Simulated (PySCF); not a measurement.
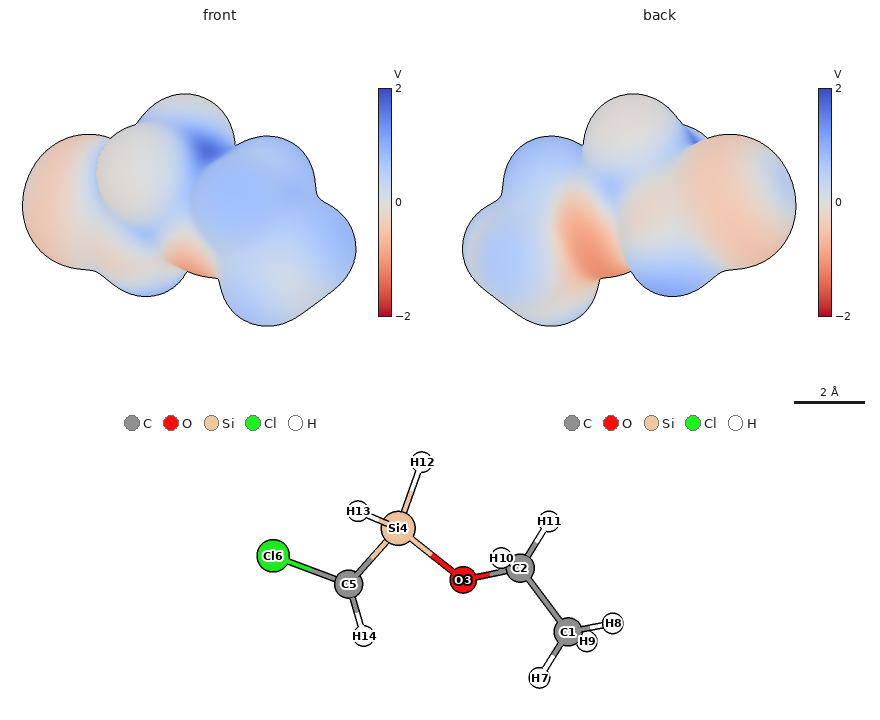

C$_{3}$H$_{8}$ClOSi (SMILES CCO[SiH2][CH]Cl) (doublet). The electrostatic potential painted on the density surface at 0.002 e/bohr³, seen from the front and from behind; the colour scale runs from red (negative) to blue (positive). The bare structure is drawn below in the same view.

Geometry: GFN2-xTB.

Level of theory: UKS B3LYP, pcH-1 on C Cl H O Si, non-relativistic, mean-field spin-orbit, GIAO in PySCF 2.14.0, density-fitted response routines.

Input file:

```
{"job": {"kind": "epr", "basis": "pcH-1"}, "charge": 0, "multiplicity": 2}
C     -1.891855    -0.291739    -1.398535
C     -1.254743     0.427190    -0.219266
O      0.045671    -0.049423    -0.031661
Si     1.129301     0.393810     1.084544
C      2.539416    -0.711100     0.613155
Cl     3.988618    -0.674128     1.469626
H     -1.307373    -0.115396    -2.297689
H     -2.904322     0.069883    -1.554050
H     -1.919574    -1.361337    -1.207523
H     -1.225532     1.508691    -0.402445
H     -1.841683     0.258407     0.692292
H      0.641196     0.142869     2.448194
H      1.465581     1.821230     0.981285
H      2.534620    -1.419432    -0.200094
```

Launched as:

```sh
OMP_NUM_THREADS=1 python probes_run.py task.json out
```

Question: Describe the electrostatic potential map.

Answer: The most negative region (about −1.0 V) lies over O3, the most positive (about +1.5 V) over Si4. Cl6 shows a σ-hole: about +0.4 V at the tip opposite its bond, against about −0.3 V on its flanks. O3 is a likely acceptor of a hydrogen bond.

The PySCF run behind this (14 atoms in its input) took 2.2 min on one thread of Intel Xeon at 2.5 GHz, with a peak memory of 0.95 GiB. The host was shared with other jobs, which can slow a run.
